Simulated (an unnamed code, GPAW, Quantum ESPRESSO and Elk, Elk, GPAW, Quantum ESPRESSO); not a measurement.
# AlNi3 in 4 programs: moments and magnetic orders

Aim: run the same typed orders of AlNi3 in the unnamed code, GPAW, Quantum ESPRESSO and Elk, with one cell, functional, mesh and smearing, and see how far moments and energies hang on the program.

Calculated with the unnamed code, GPAW, Quantum ESPRESSO and Elk; PBE, collinear spins, no spin–orbit coupling, Fermi–Dirac smearing of 0.05 eV.

**1. The starting structure**

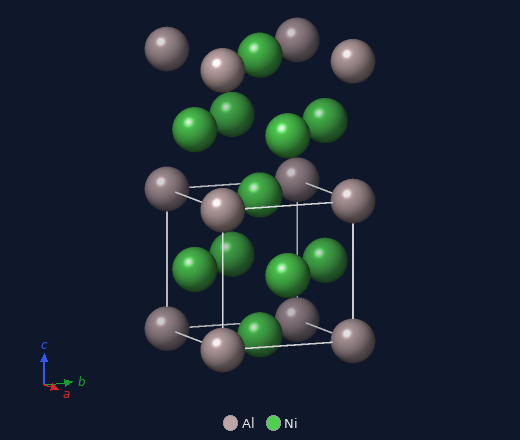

The cell as given, slightly off an axis (aluminium light grey, nickel green). 1×1×2 cells are drawn. Some periodic images of atoms are drawn too.

As a file:

```cif
data_structure
_symmetry_space_group_name_H-M 'Pm-3m'
_symmetry_Int_Tables_number 221
_cell_length_a 3.5231
_cell_length_b 3.5231
_cell_length_c 3.5231
_cell_angle_alpha 90.000
_cell_angle_beta 90.000
_cell_angle_gamma 90.000
_cell_volume 43.73
loop_
_atom_site_label
_atom_site_type_symbol
_atom_site_symmetry_multiplicity
_atom_site_Wyckoff_symbol
_atom_site_fract_x
_atom_site_fract_y
_atom_site_fract_z
_atom_site_occupancy
Al1 Al 1 a 0.00000 0.00000 0.00000 1
Ni1 Ni 3 c 0.00000 0.50000 0.50000 1
```

The cell comes from a database of computed structures and need not be the stable phase.

**2. The unnamed code: the parallel start**

Plane waves with its own PAW files (soft_1), which freeze the core. Its search for a lower state at the end was switched off for all its runs here.

input.yaml

```yaml
crystal:
  lattice:
    - [3.5230547267, 0.0, 0.0]
    - [0.0, 3.5230547267, 0.0]
    - [0.0, 0.0, 3.5230547267]
  atoms:
    - { symbol: Al, position: [0.0, 0.0, 0.0] }
    - { symbol: Ni, position: [0.0, 0.5, 0.5], spin: 1.0 }
    - { symbol: Ni, position: [0.5, 0.0, 0.5], spin: 1.0 }
    - { symbol: Ni, position: [0.5, 0.5, 0.0], spin: 1.0 }
magnetization:
  spin_polarized: true
kpoints:
  mp_grid: { grid: [10, 10, 10] }
hamiltonian:
  xc: pbe
  pseudopotentials: { kind: paw, paw: { folder: soft_1 } }
scf:
  occupations: { method: fermi_dirac, width: 0.05 }
  lower_state_search: "off"
checkpoint:
  write: ground.run
  compress: false
  write_wavefunctions: false
  write_every: 100000
```

On the command line:

```sh
$ dft run input.yaml --threads 4 --pin off --max-ram 8192MiB --backend cpu --events-out ev --progress --plain --runs-dir out
```

Numbers of over 12 decimals in the logs are rounded to 6 here.

The program printed:

```text
Engine: dft, aarch64-unknown-linux-gnu
Pseudopotentials: kind: paw
Pseudopotential: Al, paw, valence charge 3, recommended cutoff 420 eV (normal), soft_1/Al.paw
Pseudopotential: Ni, paw, valence charge 18, recommended cutoff 420 eV (normal), soft_1/Ni.paw
Functional definition: PBE
  parameter kappa = 0.804
  parameter beta = 0.066725
  exchange = pbe_x(kappa = kappa, mu = beta*pi^2/3)
  correlation = pbe_c(beta = beta)
Crystal: 4 atoms, lattice volume = 43.728 Å³
Basis set: ecut = 420 eV, 847 PW (Γ)
Bands: 36, of which v1, the nominal top of the filled ones, is band 29 counted from 1 (28 counted from 0)
Symmetry: 48 space group operations
Space group: Pm-3m (ITA 221), of the structure as read, at distance tolerance 3.5e-5 Å
Magnetic group: BNS 221.92 (UNI 1594), of the structure as read, at distance tolerance 3.5e-5 Å
k-points: 56 of 1000
Non-local potential: Al, projectors of the file, l = 0: 2, l = 1: 2, l = 2: 1
Non-local potential: Ni, projectors of the file, l = 0: 3, l = 1: 2, l = 2: 3, l = 3: 1
PAW form: soft (Blöchl's): semilocal exchange-correlation on the pseudo side does not see the compensation charge
PAW one-centre angular grid: Al, 110 points (default); XC on 64 Gauss nodes
PAW one-centre angular grid: Ni, 590 points (default); XC on 64 Gauss nodes
Initial density: superposition of atomic densities (chi_scale 0.1, normalization cell)
Starting moments: Σ|m| = 3 μB on 3 of 4 sites
Initial wavefunctions: pseudopotential atomic-orbital guess
Functional: x = pbe(κ = 0.804, μ = 0.219515), c = pbe(β = 0.066725)
[...]
iter 16 did not close the SCF: its close was put off for a magnetic moment that had not settled (scf_convergence_deferred on its scf_iter line)
SCF iter  16: F=-18058.384175 eV  HF=-18058.384175 eV  |F-HF|=8.00e-11  |Δ(HF+E_count)|=   4.95e-8  Δρ=2.74e-6 (↑2.74e-6 ↓2.39e-6)  dr2=1.13e-9  dr2_m=2.49e-9  M=0.699 μB ∫|m|=0.883 μB  β_m=0.92  ethr=1.75e-10  ⟨swp⟩=2.0  Hψ=11510  notcnv=0
SCF iter  17: F=-18058.384175 eV  HF=-18058.384175 eV  |F-HF|=4.00e-11  |Δ(HF+E_count)|=  9.57e-10  Δρ=8.24e-7 (↑5.76e-7 ↓8.24e-7)  dr2=1.36e-10  dr2_m=1.76e-10  M=0.699 μB ∫|m|=0.882 μB  ethr=1.98e-12  ⟨swp⟩=1.9  Hψ=11169  notcnv=0
SCF 1 converged in 17 iterations: F = -18058.384175 eV  dr2 = 1.36e-10
[...]
SCF converged after 17 iterations
Magnetization: 0.6992 μB (28.8496 up, 28.1504 down)
Absolute magnetization: 0.8824 μB (∫|ρ↑−ρ↓|, with the PAW one-centre terms)
Spin contamination: 0.0115 ħ² per cell (⟨S²⟩ above its minimum at these occupations)
Per-site moments (μB) at R_I (Å): [(-0.016338, 1.027610), (0.259941, 1.027610), (0.259941, 1.027610), (0.259941, 1.027610)]
Free energy (F): -18058.384175 eV
Harris-Foulkes:  -18058.384175 eV  (|F-HF|=4.00e-11)
Internal energy: -18058.356874 eV  (E = F + TS)
E sigma→0 (E₀):  -18058.370525 eV
Entropy (-TS):   -0.027300 eV (-6.825 meV/atom)
Fermi energy:    16.297752 eV
--- Per-component energies (eV) ---
  E_band       = -911.308830
  E_kinetic    = 1050.865805
  E_local      = -9767.498831  (includes V_loc(G=0)·N_el)
  E_nonlocal   = -344.814724
  E_hartree    = 5210.984460
  E_xc         = -380.010661
  E_vxc        = -471.013907  (∫ρ·V_xc dr)
  E_paw        = -5439.706562  (= ΣΔE_a)
  E_vpaw       = -1800.819543  (= ΣTr[D̂ρ^β])
  E_aug_tail   = 0.003181  (compensation charges beyond the density's cutoff)
  E_ewald      = -8388.179542
  E_smearing   = -0.027300  (= −TS)
  E_closure    = 0.000000  (closes the sum)
  Σ components = -18058.384175   (vs F -18058.384175, Δ=0.00e0)
```

The job ended after 4.9 s (4 threads of Arm Neoverse V1, shared host; peak memory 0.39 GiB).

Site moment by atom:

```csv
atom,site moment (μB)
Al1,-0.016
Ni2,0.260
Ni3,0.260
Ni4,0.260
```

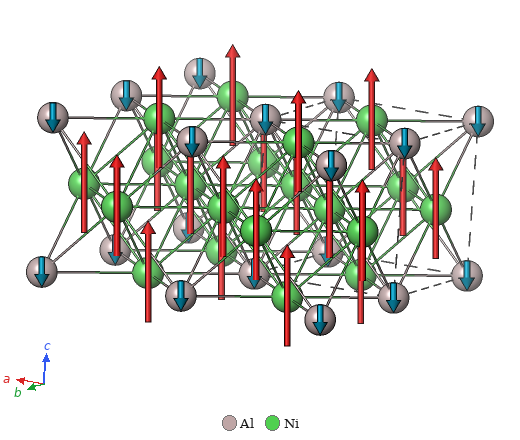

Site moment as arrows, the longest 0.260 μB. Up and down stand for the sign. Arrows give size and sign along the axis of quantisation, drawn up and down the page. Each arrow also spans its atom, so small moments look longer than they are. The two directions have two colours. 2×2×1 cells are drawn. Some periodic images of atoms are drawn too.

The run ends ferromagnetic, with a net moment of 0.699 μB a cell.

**3. Parallel start in GPAW**

Plane waves with the program's own PAW setups, which fix its choice of frozen core and projectors.

order1.py

```python
import json
import numpy as np
from ase import Atoms
from ase.parallel import paropen, parprint
from gpaw import GPAW

atoms = Atoms(['Al', 'Ni', 'Ni', 'Ni'],
    cell=[[3.52305473, 0.0, 0.0],
         [0.0, 3.52305473, 0.0],
         [0.0, 0.0, 3.52305473]],
    scaled_positions=[[0.0, 0.0, 0.0],
         [0.0, 0.5, 0.5],
         [0.5, 0.0, 0.5],
         [0.5, 0.5, 0.0]],
    pbc=True,
    magmoms=[0.0, 1.0, 1.0, 1.0])
atoms.calc = GPAW(mode={'name': 'pw', 'ecut': 550},
    xc='PBE',
    kpts={'size': (10, 10, 10), 'gamma': True},
    occupations={'name': 'fermi-dirac', 'width': 0.05},
    convergence={'density': 1e-05, 'energy': 1e-05},
    maxiter=200,
    symmetry={'tolerance': 1e-4},
    txt='order1.txt')
e = atoms.get_potential_energy(force_consistent=True)
res = {'free_energy': e, 'energy_sigma0': atoms.get_potential_energy(), 'fermi_energy': atoms.calc.get_fermi_level()}
res['moments'] = atoms.get_magnetic_moments().tolist()
res['total'] = atoms.get_magnetic_moment()
parprint('site moments (muB):', np.round(res['moments'], 3))
parprint(f"total moment: {res['total']:.3f} muB")
parprint(f'free energy: {e:.6f} eV')
atoms.calc.write('order1.gpw')
n = atoms.calc.get_pseudo_density()
up, down = (atoms.calc.get_pseudo_density(spin=i) for i in (0, 1))
np.savez('grids.npz', density=n, spin=up - down)
with paropen('results.json', 'w') as f:
    json.dump(res, f)
```

On the command line:

```sh
$ OMP_NUM_THREADS=1 mpirun -n 8 gpaw python order1.py > order1.log
```

The program printed:

```text
site moments (muB): [-0.014  0.263  0.263  0.263]
total moment: 0.707 muB
free energy: -27.292875 eV

--- order1.txt ---
Input parameters:
  mode=PW(ecut=550),
  convergence={'density': 1e-05, 'energy': 1e-05},
  kpts=MonkhorstPack(size=(10, 10, 10), gamma=True),
  maxiter=200,
  occupations=Occupations(name='fermi-dirac', width=0.05),
  symmetry=Symmetry(tolerance=0.0001),
  xc=XC(name='PBE')

Diagonalizing LCAO Hamiltonian
Converting LCAO to pw mode
   .--------.
  /|        |
 * |        |
 |Ni        |
 | .-Ni-----.
 |/    Ni  /
 Al-------*

Atoms  # Å, Bohr magnetons
|   | symbol |        x |        y |        z |    initial magnetic moments |
|---|--------|----------|----------|----------|-----------------------------|
| 0 |     Al | 0.000000 | 0.000000 | 0.000000 | ( 0.0000,  0.0000,  0.0000) |
| 1 |     Ni | 0.000000 | 1.761527 | 1.761527 | ( 0.0000,  0.0000,  1.0000) |
| 2 |     Ni | 1.761527 | 0.000000 | 1.761527 | ( 0.0000,  0.0000,  1.0000) |
| 3 |     Ni | 1.761527 | 1.761527 | 0.000000 | ( 0.0000,  0.0000,  1.0000) |

Number of symmetries: 48

BZ-sampling:
  Number of BZ points: 1000
  Number of IBZ points: 56

  Monkhorst-Pack size: [10, 10, 10]
  Monkhorst-Pack shift: [0.05, 0.05, 0.05]

Plane wave coefficients: 1328
Cutoff: 550.0 eV

Spin-components: 2 (collinear spins)
Bands:           37
Projectors:      23
Spin-degeneracy: 1
Datatype:        complex128

Parallelization:
  kpt:    8
  domain: 1
  band:   1

Density:
  Valence electrons: 51.0
  Components: 2
  Grid points: [20 20 20]
  Charge: 0.0  # |e|

Potential:
  Grid points: [20 20 20]

[... setups left out ...]
[...]
|iter:  12|  -27.279663c| -8.17c| -5.18c|  +0.7070|

Converged in 12 steps
Energy contributions relative to reference atoms: (reference = -130707.418607)

Energy contributions:
  Kinetic:          29.669900
  Coulomb:         -20.221903
  Zero:              0.254858
  External:          0.000000
  Xc:              -36.969305
  Entropy:          -0.026425
  Spinorbit:         0.000000
  ----------------------------
  Free energy:     -27.292875
  Extrapolated:    -27.279663

dipole moment: (-13.223768, -13.223768, -13.223768)  # |e|*Ang

Total magnetic moment: (0.000000, 0.000000, 0.707006)

Local magnetic moments
|        x |        y |         z |
|----------|----------|-----------|
| 0.000000 | 0.000000 | -0.013814 |  # Al   0
| 0.000000 | 0.000000 |  0.263136 |  # Ni   1
| 0.000000 | 0.000000 |  0.263136 |  # Ni   2
| 0.000000 | 0.000000 |  0.263136 |  # Ni   3

Fermi level: 8.995
Eigenvalues  # (at kpt = [0.000, 0.000, 0.000])
| band index |      eig [eV] | occ [0-1] |      eig [eV] | occ [0-1] |
|------------|---------------|-----------|---------------|-----------|
|          0 |       -54.694 |     1.000 |       -54.372 |     1.000 |
|        ... |               |           |               |           |
|         15 |         5.502 |     1.000 |         5.790 |     1.000 |
|         16 |         7.543 |     1.000 |         7.768 |     1.000 |
|         17 |         7.543 |     1.000 |         7.768 |     1.000 |
|         18 |         7.543 |     1.000 |         7.768 |     1.000 |
[...]
|         28 |        15.762 |     0.000 |        15.860 |     0.000 |
|         29 |        15.762 |     0.000 |        15.860 |     0.000 |
|         30 |        16.629 |     0.000 |        16.679 |     0.000 |
|        ... |               |           |               |           |
|         36 |        23.100 |     0.000 |        23.098 |     0.000 |

No gap
No difference between direct/indirect transitions
```

The run ends ferromagnetic, with a net moment of 0.707 μB a cell, +0.008 μB from the unnamed code.

**4. Quantum ESPRESSO: the parallel start**

Plane waves with published pseudopotentials, named in the input.

pw.in

```
&CONTROL
  calculation = 'scf'
  prefix = 'pwscf'
  outdir = './tmp'
  pseudo_dir = './pseudo'
  disk_io = 'nowf'
  tprnfor = .true.
  tstress = .true.
/
&SYSTEM
  ibrav = 0
  celldm(1) = 8
  nat = 4
  ntyp = 2
  ecutwfc = 40
  ecutrho = 280
  nbnd = 39
  occupations = 'smearing'
  smearing = 'fd'
  degauss = 0.00367493
  nspin = 2
  starting_magnetization(1) = 0
  starting_magnetization(2) = 0.0556
/
&ELECTRONS
  conv_thr = 8d-09
  electron_maxstep = 150
  mixing_beta = 0.3
/
ATOMIC_SPECIES
Al     26.9815 al_pbe_v1.uspp.F.UPF
Ni     58.6934 ni_pbe_v1.4.uspp.F.UPF
CELL_PARAMETERS alat
   0.8322010694414    0.0000000000000    0.0000000000000
   0.0000000000000    0.8322010694414    0.0000000000000
   0.0000000000000    0.0000000000000    0.8322010694414
ATOMIC_POSITIONS crystal
Al      0.0000000000    0.0000000000    0.0000000000
Ni      0.0000000000    0.5000000000    0.5000000000
Ni      0.5000000000    0.0000000000    0.5000000000
Ni      0.5000000000    0.5000000000    0.0000000000
K_POINTS automatic
10 10 10 0 0 0
```

On the command line:

```sh
$ OMP_NUM_THREADS=1 mpirun -n 4 pw.x -nk 4 -in pw.in > pw.out
```

The program printed:

```text
Program PWSCF v.7.5 starts
     [... lines left out ...]
     number of atoms/cell      =            4
     [... lines left out ...]
     number of electrons       =        57.00
     number of Kohn-Sham states=           39
     kinetic-energy cutoff     =      40.0000  Ry
     charge density cutoff     =     280.0000  Ry
     scf convergence threshold =      8.0E-09
     [... lines left out ...]
     48 Sym. Ops., with inversion, found
     [... lines left out ...]
     number of k points=    56  Fermi-Dirac smearing, width (Ry)=  0.0037
     [... lines left out ...]
     iteration # 17     ecut=    40.00 Ry     beta= 0.30
     [... lines left out ...]
     Magnetic moment per site  (integrated on atomic sphere of radius R)
     atom   1 (R=0.243)  charge=  1.2931  magn= -0.0167
     atom   2 (R=0.243)  charge= 16.7990  magn=  0.2557
     atom   3 (R=0.243)  charge= 16.7990  magn=  0.2557
     atom   4 (R=0.243)  charge= 16.7990  magn=  0.2557
     [... lines left out ...]
     the Fermi energy is    16.2311 ev
!    total energy              =   -1036.66097716 Ry
     estimated scf accuracy    <          7.2E-11 Ry
     smearing contrib. (-TS)   =      -0.00211854 Ry
     [... lines left out ...]
     total magnetization       =     0.69 Bohr mag/cell
     absolute magnetization    =     0.87 Bohr mag/cell
     convergence has been achieved in  17 iterations
     [... lines left out ...]
     Total force =     0.000000     Total SCF correction =     0.000000
     [... lines left out ...]
          total   stress  (Ry/bohr**3)                   (kbar)     P=       21.85
     [... lines left out ...]
   JOB DONE.
```

The run ends ferromagnetic, with a net moment of 0.688 μB a cell, -0.011 μB from the unnamed code.

[end of part 1 of 2]

[Logs and program files are shortened in this print: banners, set-up blocks, solver, clock and traceback lines can be left out without a mark of their own.]

[Logs are printed without paths, hosts, clocks, repeated set-up lines and the standing remarks that a program may print on its own settings, such as how far it seeks lower states.]

[Hosts, paths, dates, database ids (printed as entryN), source tags and the programs' standing remarks are cut or masked in the printed files.]

[Where a cell is said to come from a database of computed structures, the database is the Materials Project.]
